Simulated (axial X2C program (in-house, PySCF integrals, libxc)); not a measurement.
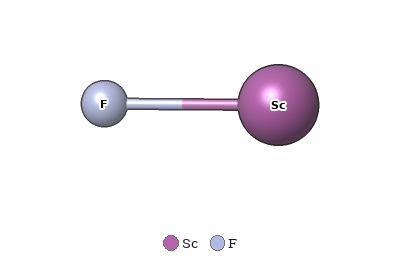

Fig. 1: The molecule at the reference distance of 1.842 Å.

ScF⁺: relativistic diatomic calculation

System: ScF⁺. The reference is closed-shell ScF; the roots are the vertical energies to take an electron from it, which leaves states of ScF⁺. The distance is the PBE0 minimum at charge 0.
Method: EOM-IP-CCSD, two-component X2C with atomic mean-field Coulomb and Gaunt terms, Sc dyall-cv3z, F dyall-av3z (cores contracted) (axial X2C program (in-house, PySCF integrals, libxc)).

## Input
```
{"zs": [21, 9], "q": 1, "bas": ["dyall-cv3z", "dyall-av3z"], "r0": 2.12, "eom": "ip", "rq": 0, "thr": -2.0, "nmax": 95, "grid": [1, 0.96, 1.045, 0.92, 1.09, 1.15]}
```

The line is the task of a batch: nuclear charges, charge, bases, a first guess of the distance and further settings. This report covers the levels named above. The log is that of the reference distance 1.842 Å.

Hardware: 1 thread of Arm Neoverse V1, 24 GiB of memory available, shared host.

The run was one of a batch that the task file lists, launched with:
```bash
python <driver script> task.json out
```

## Output
```
two-component X2C + atomic mean field  HF
basis functions 185  fitting functions 960  grid points 5077
iter        total energy     max residual
   1       -862.751379260     1.82e-01
   2       -862.776975064     1.33e-02
   3       -862.779646265     2.36e-02
   4       -862.780487864     3.67e-03
   5       -862.780747902     4.14e-03
   6       -862.780828226     1.92e-03
   7       -862.780837043     2.30e-04
   8       -862.780838005     1.14e-04
   9       -862.780838089     4.74e-05
  10       -862.780838109     1.82e-05
  11       -862.780838127     3.73e-05
  12       -862.780838142     3.64e-05
  13       -862.780838147     1.36e-05
  14       -862.780838147     1.24e-06
converged
one-electron -1290.75940163  Coulomb 422.19968140  exact exchange -48.34797596  xc functional 0.00000000  nuclear repulsion 54.29668451  atomic mean-field constant -0.16982646
correlated 18  virtual 300  natural virtual 84  E(MP2) -0.619404971  MP2 remainder -0.072441106
iter   CCSD correlation   residual
   1     -0.546940532   1.75e-01
   2     -0.560381188   9.39e-02
   3     -0.565586522   3.86e-02
   4     -0.565231745   1.15e-02
   5     -0.565072511   4.67e-03
   6     -0.565109473   2.53e-03
   7     -0.565130712   1.49e-03
   8     -0.565129525   7.24e-04
   9     -0.565137667   3.20e-04
  10     -0.565128115   1.27e-04
  11     -0.565128950   5.66e-05
  12     -0.565127620   3.28e-05
  13     -0.565127806   2.13e-05
  14     -0.565127590   1.52e-05
  15     -0.565127697   1.10e-05
  16     -0.565127642   6.48e-06
  17     -0.565127681   3.06e-06
  18     -0.565127682   1.55e-06
(T) -0.01929890064398158  T1 0.0308  D1 0.0674  max T2 0.131
EOM-IP-CCSD roots
2*Omega      energy/Eh   energy/eV  one-particle weight
    1       0.27195762      7.4003      0.958
    1       0.36129360      9.8313      0.000
    1       0.37956196     10.3284      0.015
    1       0.48747436     13.2649      0.013
    3       0.33056399      8.9951      0.000
    3       0.36152907      9.8377      0.000
    3       0.48835542     13.2888      0.014
    5       0.33079628      9.0014      0.000
```

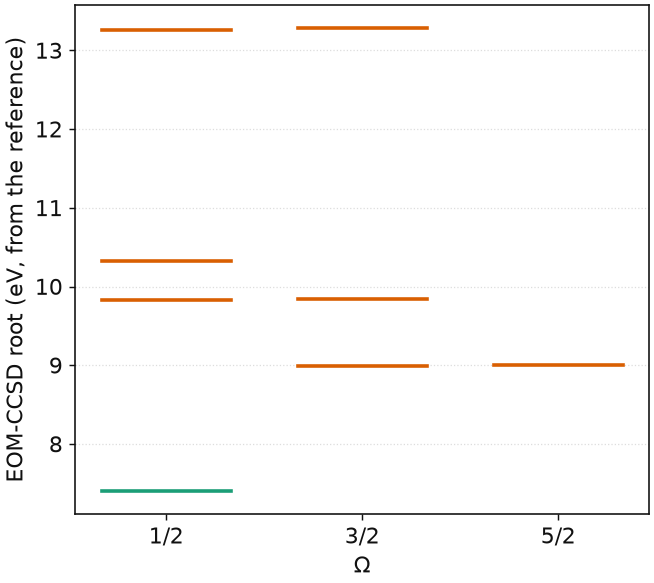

Fig. 2: EOM-CCSD roots by Ω at 1.84 Å; roots whose one-particle weight is under 0.8 have the second colour. The lowest has Ω = 1/2 and lies at 7.400 eV, with one-particle weight 0.96. 7 of the 8 roots are less well described at this level.

## Summary

| quantity | value |
| --- | --- |
| outcome | converged |
| HF energy of the reference ScF | −862.78084 hartree |
| MP2 energy of the reference ScF | −863.40024 hartree |
| CCSD energy of the reference ScF (with the MP2 share of the virtual spinors left out of the coupled-cluster step) | −863.41841 hartree |
| CCSD(T) energy of the reference ScF | −863.43771 hartree |
| T1 diagnostic (spinor form; for a closed shell √2 times the usual value) | 0.031 |
| wall time | 15 s |
| peak memory | 1 GiB |
